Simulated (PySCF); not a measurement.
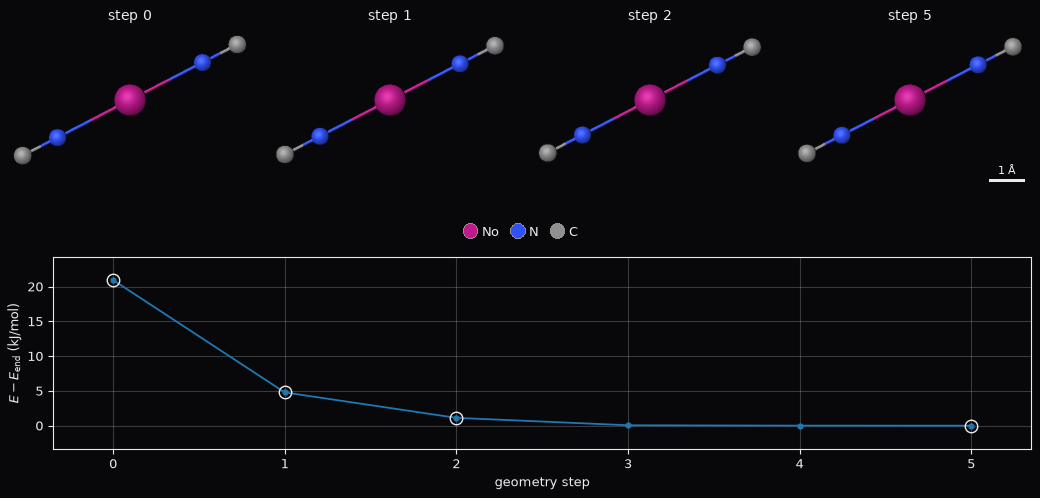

Frames of a relaxation of NoC$_{2}$N$_{2}$, marked on the history of the run. The picture is a ball-and-stick view, seen from a free direction.

The calculation used RKS PBE0, No Stuttgart RSC 1997 with ECP60, N def2-SVP, C def2-SVP; non-relativistic Hamiltonian with scalar-relativistic core potentials; density fitting (PySCF 2.14.0). Set-up: symmetry kept (D∞h).

Question: What happens along the run?

Answer: The largest moves after the best rigid fit, 0.15 Å, are those of N and C atoms. By element the largest moves are N 0.15 Å, C 0.15 Å. No stays in place. Near-neighbour distances that change, for instance: N–No 2.453 → 2.304 Å. After 5 geometry steps the energy has fallen by 20.9 kJ/mol. The largest force component goes from 1.4 to 0.0027 eV/Å. From step 0 to 1: N atoms move most (0.08 Å), energy −16.2 kJ/mol. From step 1 to 2: C atoms move most (0.10 Å), energy −3.66 kJ/mol. From step 2 to 5: C atoms move most (0.03 Å), energy −1.13 kJ/mol.

```
step  E − E(0), kJ/mol  largest force component, eV/Å
   0              0.00                         1.3878
   1            -16.16                         0.5499
   2            -19.82                         0.8902
   3            -20.88                         0.2663
   4            -20.94                         0.0636
   5            -20.94                         0.0027
```

Cost: the PySCF run behind this (5 atoms in its input) needed 37 s of wall time on 4 threads of Intel Xeon Platinum 8488C (Sapphire Rapids). The host was shared with other jobs, which can slow a run.
